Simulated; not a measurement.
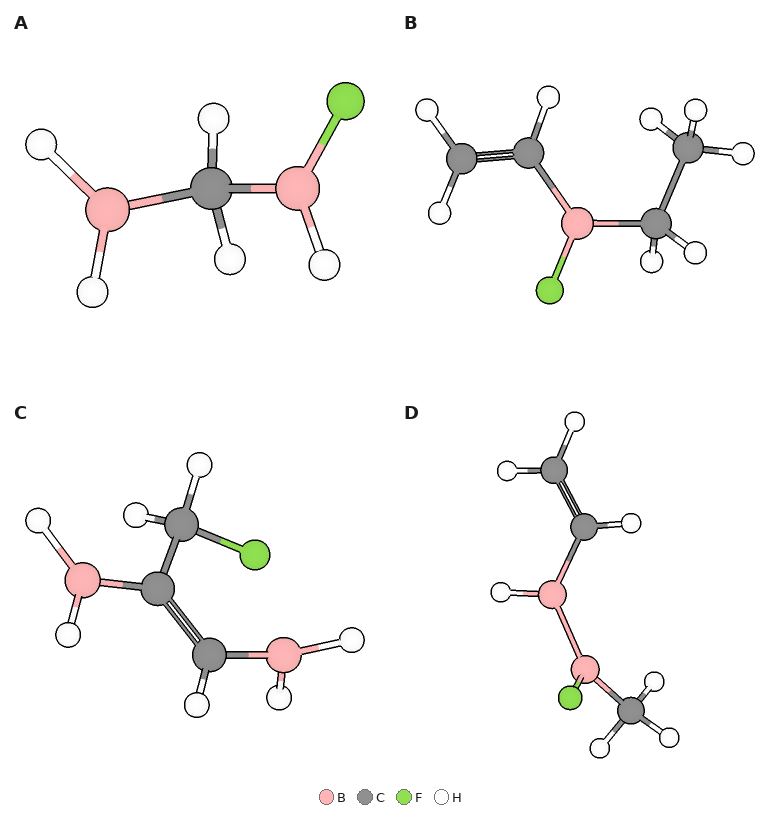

Source: calculation with the program.

### Which panel belongs to which SMILES?
(1) C=CB(F)CC
(2) C=CBB(C)F
(3) B/C=C(/B)CF
(4) BCBF

A is (4), B is (1), C is (3), D is (2).

Time and hardware: 4 timed runs behind this took 18 s to 2.5 min of wall time each, on 2 to 4 threads of Arm Neoverse V1 or Arm Neoverse V2. Shared hosts; development build.
